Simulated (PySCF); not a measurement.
# One shape, several levels: singlet CH2O

Wanted: a comparison of 6 runs (PBE0/STO-3G, BCCD(T)/STO-3G, CCSDT/STO-3G, CCSDTQ/STO-3G, QCISD(T)/STO-3G, CCSD(T)/STO-3G) of singlet CH2O. Input form: a Python script.

Program for the calculation: PySCF 2.14.0.

9 further runs of the same task are left out: 9 set aside as unsound or not needed.

**1. The structure to begin with**

The species is CH2O (4 atoms), meant as a singlet with charge 0. As SMILES of the parent species, `[CH2][O]`. The shape is that of a GFN2-xTB optimisation. That shape belongs to the parent species and isn't relaxed for this state.

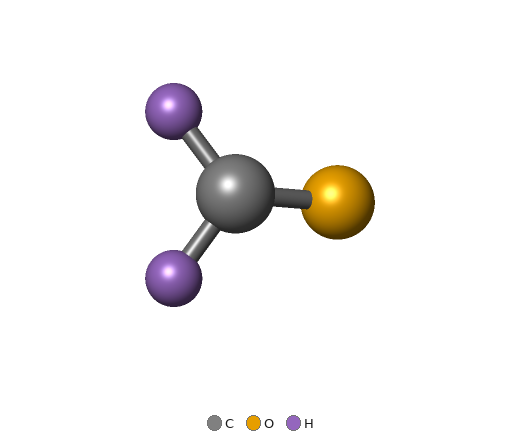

Viewed from a chosen angle; carbon grey, oxygen amber, hydrogen purple.

**2. The energy at PBE0/STO-3G (run 1)**

Input file start.xyz:

```xyz
4
CH2O
C      0.053560    -0.032980    -0.216490
O      0.971140     0.673500     0.315200
H     -0.951980     0.417180    -0.270270
H     -0.072720    -1.057700     0.171560
```

Input file input.py:

```python
from pyscf import gto, dft

mol = gto.M(
    atom='start.xyz',
    verbose=3,
    max_memory=1860,
    basis='sto-3g',
)

mf = dft.RKS(mol, xc='pbe0')
mf.conv_tol = 1e-10
mf.grids.level = 5
mf.kernel()
if not mf.converged:
    mf = mf.newton().run(mf.mo_coeff, mf.mo_occ)

e_tot = mf.e_tot
print('E(%s) = %.9f' % ('PBE0', e_tot))
```

Started as:

```
OMP_NUM_THREADS=1 python input.py
```

What it wrote:

```text
converged SCF energy = -112.819492258793
E(PBE0) = -112.819492259
```

Wall time 1.6 s (1 thread of Arm Neoverse V1, shared host); peak memory 0.17 GiB.

**3. A single-point energy at BCCD(T)/STO-3G (run 2)**

Input file job.py:

```python
from pyscf import gto, scf, cc
from pyscf.cc.bccd import bccd_kernel_

system = gto.M(
    atom='C 0.053560 -0.032980 -0.216490; O 0.971140 0.673500 0.315200; H -0.951980 0.417180 -0.270270; H -0.072720 -1.057700 0.171560',
    basis='sto-3g',
    max_memory=1860,
    verbose=3,
)

mf = scf.RHF(system)
mf.conv_tol = 1e-10
mf.kernel()
if not mf.converged:
    mf = mf.newton().run(mf.mo_coeff, mf.mo_occ)

mycc = cc.CCSD(mf, frozen=2).run()
mycc = bccd_kernel_(mycc, diis=True)
e_t = mycc.ccsd_t()
e_final = mycc.e_tot + e_t
print('E = %.10f Eh' % e_final)
```

Started as:

```
OMP_NUM_THREADS=1 python job.py
```

What it wrote:

```text
converged SCF energy = -112.319434993057
E(CCSD) = -112.4774564598527  E_corr = -0.158021466795608
BCCD loop starts.

[... 22 lines left out ...]
CCSD converged
[... 23 lines left out ...]
CCSD converged
[... 21 lines left out ...]
CCSD converged
[... 3 lines left out ...]
******** <class 'pyscf.cc.ccsd.CCSD'> ********
CC2 = 0
CCSD nocc = 6, nmo = 10
frozen orbitals 2
max_cycle = 50
direct = 0
conv_tol = 1e-07
conv_tol_normt = 1e-05
diis_space = 6
diis_start_cycle = 0
diis_start_energy_diff = 1e+09
Init E_corr(CCSD) = -0.159656864260976
cycle = 1  E_corr(CCSD) = -0.159656657311574  dE = 2.06949402e-07  norm(t1,t2) = 2.82001e-05
cycle = 2  E_corr(CCSD) = -0.159656940357244  dE = -2.83045671e-07  norm(t1,t2) = 4.24979e-06
cycle = 3  E_corr(CCSD) = -0.159656810123857  dE = 1.30233388e-07  norm(t1,t2) = 1.18909e-06
cycle = 4  E_corr(CCSD) = -0.159656822250551  dE = -1.21266943e-08  norm(t1,t2) = 4.37335e-07
CCSD converged
E(CCSD) = -112.4769440501819  E_corr = -0.1596568222505511
BCC iter:    3  E:    -112.476944050182  dE:   -4.669e-08  |t1|:    1.137e-06
CCSD(T) correction = -0.00240521875408058
E = -112.4793492689 Eh
```

It took 0.92 s on 1 thread of Arm Neoverse V1, shared host; peak memory 0.1 GiB.

Run 3 isn't shown in full; the table further down has it.

**4. The energy at CCSDTQ/STO-3G (run 4)**

Input file calc.py:

```python
from pyscf import gto, scf, cc

mol = gto.M(
    atom='''
C        0.053560      -0.032980      -0.216490
O        0.971140       0.673500       0.315200
H       -0.951980       0.417180      -0.270270
H       -0.072720      -1.057700       0.171560
''',
    spin=0,
    verbose=4,
    max_memory=1860,
    basis='sto-3g',
)

mf = scf.RHF(mol)
mf.conv_tol = 1e-10
mf.kernel()
if not mf.converged:
    mf = mf.newton().run(mf.mo_coeff, mf.mo_occ)

mycc = cc.CCSDTQ(mf, frozen=2)
mycc.kernel()
e_tot = mycc.e_tot
print('E(%s) = %.9f' % ('CCSDTQ', e_tot))
```

Started as:

```
OMP_NUM_THREADS=1 python calc.py
```

What it wrote:

```text
PySCF version 2.14.0

[INPUT] num. atoms = 4
[INPUT] num. electrons = 16
[INPUT] charge = 0
[INPUT] spin (= nelec alpha-beta = 2S) = 0
[INPUT] symmetry False subgroup None
[INPUT] Mole.unit = angstrom
[INPUT] Symbol           X                Y                Z      unit          X                Y                Z       unit  Magmom
[INPUT]  1 C      0.053560000000  -0.032980000000  -0.216490000000 AA    0.101213731232  -0.062323167588  -0.409106808707 Bohr   0.0
[INPUT]  2 O      0.971140000000   0.673500000000   0.315200000000 AA    1.835188628610   1.272730544895   0.595641674463 Bohr   0.0
[INPUT]  3 H     -0.951980000000   0.417180000000  -0.270270000000 AA   -1.798981476063   0.788355944646  -0.510736279686 Bohr   0.0
[INPUT]  4 H     -0.072720000000  -1.057700000000   0.171560000000 AA   -0.137420883778  -1.998763321952   0.324201413930 Bohr   0.0

nuclear repulsion = 30.1668439925572
number of shells = 8
number of NR pGTOs = 36
number of NR cGTOs = 12
basis = sto-3g
ecp = {}

[... 41 lines left out ...]
converged SCF energy = -112.319434993057
[... 16 lines left out ...]
WARN: A large `blksize` is being used, which may cause large memory consumption
[... 10 lines left out ...]
Init t2, MP2 energy = -112.448922622387  E_corr(MP2) -0.129487629330
[... 16 lines left out ...]
RCCSDTQ converged
[... 3 lines left out ...]
E(CCSDTQ) = -112.480445187
```

It took 4.5 s on 1 thread of Arm Neoverse V1, shared host; peak memory 0.11 GiB.

Run 5 isn't shown in full; the table further down has it.

**5. A single-point energy at CCSD(T)/STO-3G (run 6)**

Input file geometry.xyz:

```xyz
4

C      0.053560    -0.032980    -0.216490
O      0.971140     0.673500     0.315200
H     -0.951980     0.417180    -0.270270
H     -0.072720    -1.057700     0.171560
```

Input file run.py:

```python
from pyscf import gto, cc

mol = gto.Mole()
mol.atom = 'geometry.xyz'
mol.charge = 0
mol.max_memory = 1860
mol.spin = 0
mol.basis = 'sto-3g'
mol.verbose = 4
mol.build()

mf = mol.RHF()
mf.conv_tol = 1e-10
mf.kernel()
if not mf.converged:
    mf = mf.newton().run(mf.mo_coeff, mf.mo_occ)

mycc = cc.CCSD(mf, frozen=2)
mycc.kernel()
e_t = mycc.ccsd_t()
e_tot = mycc.e_tot + e_t
print('E = %.10f Eh' % e_tot)
```

Started as:

```
OMP_NUM_THREADS=1 python run.py
```

What it wrote:

```text
PySCF version 2.14.0

[INPUT] num. atoms = 4
[INPUT] num. electrons = 16
[INPUT] charge = 0
[INPUT] spin (= nelec alpha-beta = 2S) = 0
[INPUT] symmetry False subgroup None
[INPUT] Mole.unit = angstrom
[INPUT] Symbol           X                Y                Z      unit          X                Y                Z       unit  Magmom
[INPUT]  1 C      0.053560000000  -0.032980000000  -0.216490000000 AA    0.101213731232  -0.062323167588  -0.409106808707 Bohr   0.0
[INPUT]  2 O      0.971140000000   0.673500000000   0.315200000000 AA    1.835188628610   1.272730544895   0.595641674463 Bohr   0.0
[INPUT]  3 H     -0.951980000000   0.417180000000  -0.270270000000 AA   -1.798981476063   0.788355944646  -0.510736279686 Bohr   0.0
[INPUT]  4 H     -0.072720000000  -1.057700000000   0.171560000000 AA   -0.137420883778  -1.998763321952   0.324201413930 Bohr   0.0

nuclear repulsion = 30.1668439925572
number of shells = 8
number of NR pGTOs = 36
number of NR cGTOs = 12
basis = sto-3g
ecp = {}

[... 41 lines left out ...]
converged SCF energy = -112.319434993057
[... 12 lines left out ...]
Init t2, MP2 energy = -112.448922622387  E_corr(MP2) -0.129487629329997
[... 12 lines left out ...]
CCSD converged
[... 2 lines left out ...]
E = -112.4793809150 Eh
```

Wall time 0.82 s (1 thread of Arm Neoverse V1, shared host); peak memory 0.12 GiB.

**6. The series**

| run | level | integration grid | frozen core orbitals | energy (Eh) | dipole moment (D) of the reference | HOMO energy (eV) | LUMO energy (eV) | wall time |
| --- | --- | --- | --- | --- | --- | --- | --- | --- |
| 1 | PBE0/STO-3G | 5 | – | -112.819492 | 1.28 | -4.61 | 0.94 | 1.6 s |
| 2 | BCCD(T)/STO-3G | – | 2 | -112.479349 | – | – | – | 0.92 s |
| 3 | CCSDT/STO-3G | – | 2 | -112.479743 | 1.42 | -9.71 | 6.18 | 0.86 s |
| 4 | CCSDTQ/STO-3G | – | 2 | -112.480445 | 1.42 | -9.71 | 6.18 | 4.5 s |
| 5 | QCISD(T)/STO-3G | – | 2 | -112.479719 | 1.42 | -9.71 | 6.18 | 0.66 s |
| 6 | CCSD(T)/STO-3G | – | 2 | -112.479381 | 1.42 | -9.71 | 6.18 | 0.82 s |

**7. Summary of results**

| quantity | value |
| --- | --- |
| run 6: total energy | -112.47938 Eh |
| run 6: dipole moment (Hartree–Fock density) | 1.42 D |
| run 6: HOMO energy (Hartree–Fock orbitals) | -9.71 eV |
| run 6: LUMO energy (Hartree–Fock orbitals) | 6.18 eV |
| run 6: HOMO–LUMO gap (Hartree–Fock orbitals) | 15.89 eV |
| run 6: correlation energy (2 core orbitals frozen) | -159.9 mEh |
| run 6: (T) correction | -1.92 mEh |
| run 6: T1 diagnostic | 0.011 |

In words: In runs 1, 2, 3, 4, 5, 6 the basis is minimal, so the values are rough. All runs together took 9.3 s, the longest 4.5 s.
